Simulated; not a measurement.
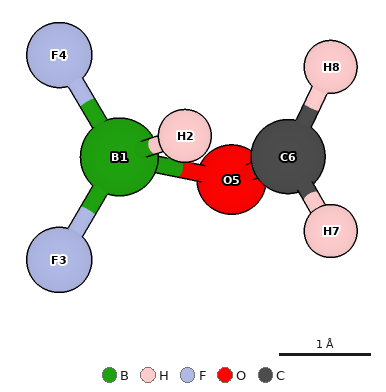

CH3BF2O (coarse preliminary run), before the saddle-point search. The picture is a ball-and-stick view, seen at a tilt.

The reaction that was planned forms B1–O5, H2–C6 and breaks B1–H2 (atoms numbered from 1 in input order).

All numbers below come from RKS PBE0-D4/def2-SVP.

Input file:
```yaml
crystal:
  periodic: [false, false, false]
  atoms:
    - {symbol: B, position_ang: [-0.217204, -0.873987, -0.005805]}
    - {symbol: H, position_ang: [0.905676, -0.310045, -0.180055]}
    - {symbol: F, position_ang: [-0.552125, -1.468009, -1.157485]}
    - {symbol: F, position_ang: [-0.139550, -1.584684, 1.125714]}
    - {symbol: O, position_ang: [-1.119238, 0.514957, 0.228185]}
    - {symbol: C, position_ang: [0.082457, 0.966753, 0.034833]}
    - {symbol: H, position_ang: [0.354888, 1.425113, -0.937590]}
    - {symbol: H, position_ang: [0.684995, 1.330003, 0.892102]}
basis:
  gaussian: {orbitals: def2-SVP}
hamiltonian: {xc: pbe0, dispersion: d4}
saddle:
  f_tol: 0.04
  max_steps: 70
  order_check: false
  mode_guess:
    - [-1.4245, 0.3859, 0.2773]
    - [0.3486, 1.2767, 0.0027]
    - [0.0000, 0.0000, 0.0000]
    - [0.0000, 0.0000, 0.0000]
    - [0.5393, -0.8304, -0.1399]
    - [0.5365, -0.8322, -0.1401]
    - [0.0000, 0.0000, 0.0000]
    - [0.0000, 0.0000, 0.0000]
```

**What does the optimiser find from here?**

H2 moves most after the best rigid fit: 0.18 Å. By element the largest moves are H 0.18 Å, B 0.16 Å, C 0.14 Å, F 0.08 Å, O 0.04 Å. Among the contacts that change: H2–C6 1.534 → 1.857 Å, B1–O5 1.673 → 1.823 Å, O5–C6 1.298 → 1.237 Å, B1–H2 1.269 → 1.255 Å. Among the angles between lasting bonds that change: F3–B1–O5 110.7° → 102.6°, H2–B1–F3 107.5° → 114.2°, H2–B1–F4 107.5° → 114.2°. The search converged after 10 steps with a largest force component of 0.0034 eV/Å and a curvature of −8.87 eV/Å² along the mode that it followed.

The structure at the end:

```xyz
8

B    -0.0917   -0.9702   -0.0334
H     1.0326   -0.4400   -0.2095
F    -0.6307   -1.4877   -1.1379
F    -0.2203   -1.6040    1.1328
O    -1.0823    0.5381    0.2227
C     0.0123    1.0897    0.0538
H     0.3232    1.4852   -0.9386
H     0.6568    1.3891    0.9099
```

The end point in the same view:

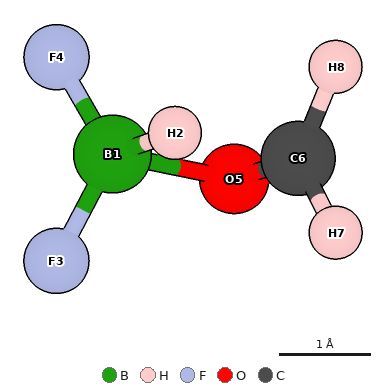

Run time: the run behind this (8 atoms in its input) took 27 s on 4 threads (processor not recorded). The program was a development build.
